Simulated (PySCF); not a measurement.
# C₄H₈OPSi (doublet): what the fields show

Input

```
{"job": {"kind": "epr", "basis": "pcH-1"}, "charge": 0, "multiplicity": 2}
P      2.716439    -0.765091    -0.889474
Si     0.960681    -0.203587     0.370837
C     -0.616329    -1.168202    -0.091046
C     -1.793257    -0.269136     0.037792
C     -1.736638     1.102366    -0.042067
C     -0.589534     1.856724    -0.124067
O      0.654779     1.345293    -0.069937
H      2.976095    -1.920166    -0.176008
H      3.620451    -0.025764    -0.150844
H      1.141481    -0.214664     1.832173
H     -0.536779    -1.508906    -1.131562
H     -0.769506    -2.068134     0.506293
H     -2.758916    -0.738157     0.158816
H     -2.665837     1.654199    -0.032209
H     -0.607543     2.931214    -0.220610
```

Launched as:

```sh
OMP_NUM_THREADS=1 python probes_run.py task.json out
```

Geometry: GFN2-xTB.

Level of theory: UKS B3LYP, pcH-1 on C H O P Si, non-relativistic, mean-field spin-orbit, GIAO in PySCF.

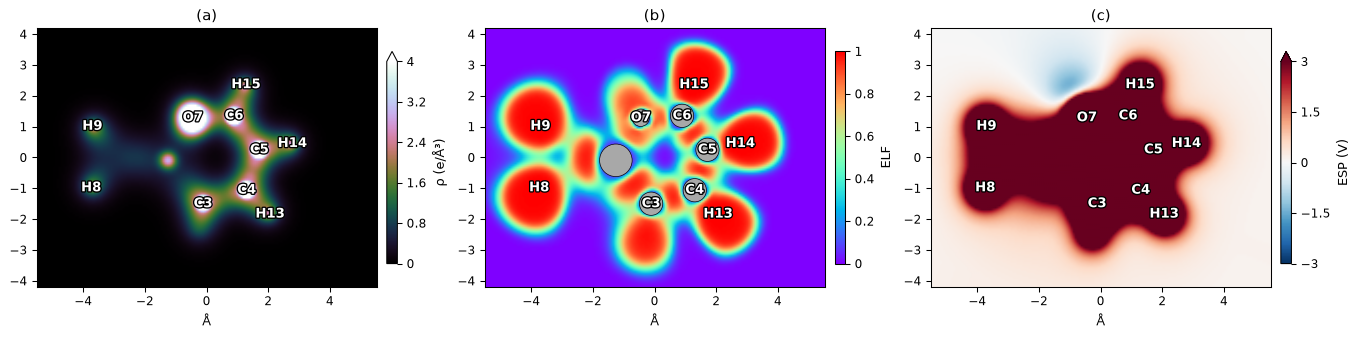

Figure 1. (a) total electron density; (b) electron localisation function; (c) electrostatic potential on the plane of atoms C4, C5 and H14. Grey discs cover the atomic cores in the ELF map.

> Read the bonding off the picture.

The section cuts through C, O and H sites.
C–O (1.35 Å): the density is about 2.3 e/Å³ at the midpoint, with its minimum of 2 e/Å³ about 0.5 Å from C; the ELF peaks at about 0.90 between the atoms (a shared but strongly polarised pair).
C–C (1.37 Å): ρ at the midpoint is about 2.1 e/Å³; the ELF peaks at about 0.95 between the atoms, as expected for localised, covalent bonding.
C–H (1.08 Å): ρ at the midpoint is about 2.1 e/Å³; the ELF climbs to about 1 towards the hydrogen, as it does in any bond to H: a covalent bond by its length.
C–C (1.49 Å): the density is about 1.7 e/Å³ at the midpoint; the ELF peaks at about 0.95 between the atoms, as expected for localised, covalent bonding.
The ELF also peaks beside O7, away from the bonds: non-bonding electrons, paired or unpaired.
In this plane, outside the dense part of the molecule, the potential is most negative (−1.4 V) near O7.

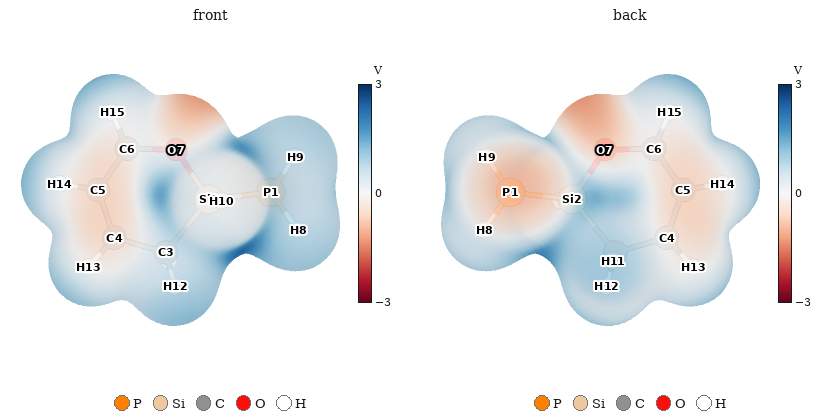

Figure 2. The molecular electrostatic potential painted on the density surface at 0.004 e/bohr³, seen from the front and from behind; red is negative and blue positive.

> Where is the surface potential most negative and most positive?

The most negative region (about −1.2 V) lies over O7, the most positive (about +2.1 V) over Si2. O7 is a likely acceptor of a hydrogen bond.

The PySCF run behind this (15 atoms in its input) took 71 s of wall time on one thread of Arm Neoverse V2, with a peak memory of 1 GiB. The host was shared with other jobs.
